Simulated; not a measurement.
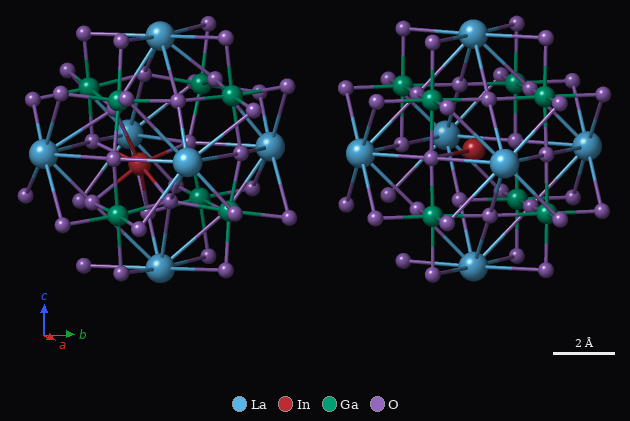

Two geometries of a defect cell of composition La7InGa7O24 (cell charge +1), drawn at one scale. One is the start of a relaxation, the other its converged end. A ball-and-stick model of the atoms within 5.0 Å of the atom that moves most (axes of the cell of the calculation (origin shifted)), seen slightly off an axis.

The calculation used DFT, PBEsol, PAW, plane waves. (plane-wave cutoff 420 eV; k-point mesh 1 × 1 × 1; mesh shifted by (0.25, 0.25, 0.25); collinear spin; atoms relaxed in a fixed cell; force threshold 0.03 eV/Å; at most 80 steps)

Question: Which geometry has the lower energy?

Answer: The left one is the relaxed one. The atom that moves furthest is the In atom (0.91 Å along [−1 −1 −1]). By element the largest moves are In 0.91 Å, O 0.69 Å, La 0.20 Å, Ga 0.12 Å. The cell doesn't change. Near-neighbour distances that change, for instance: In–O 2.777 → 2.198 Å, In–O 2.701 → 3.262 Å, La–O 2.704 → 3.261 Å, La–O 2.733 → 3.265 Å. New bonds form, among them: In–O (2.72 → 2.20 Å), In–O (2.72 → 2.25 Å), In–O (2.73 → 2.20 Å), In–O (2.75 → 2.25 Å). Bond angles that change, for instance: O–Ga–O 178.6° → 170.3°, O–Ga–O 91.8° → 83.6°, O–Ga–O 177.9° → 170.0°. Over 16 geometry steps the energy falls by 4.300 eV per cell of the calculation. Largest force component: 1.1 eV/Å at the start, 0.013 eV/Å at the end. The program noted that the starting moments weren't kept.

Limits of the set-up: the periodic images lie only 7.7 Å apart, so the values are limited by the cell's size; the cell is charged, on a uniform background, and energies carry no finite-size correction.

Run time: the PBEsol relaxation behind this (39 atoms in its input) took 2.4 min of wall time on 7 threads of Arm Neoverse V2. The command was `dft run in.yaml --threads 7 --pin off --max-ram 13300MiB --runs-dir r --events-out ev --progress --plain`. The host was shared with other jobs. The program was a development build.
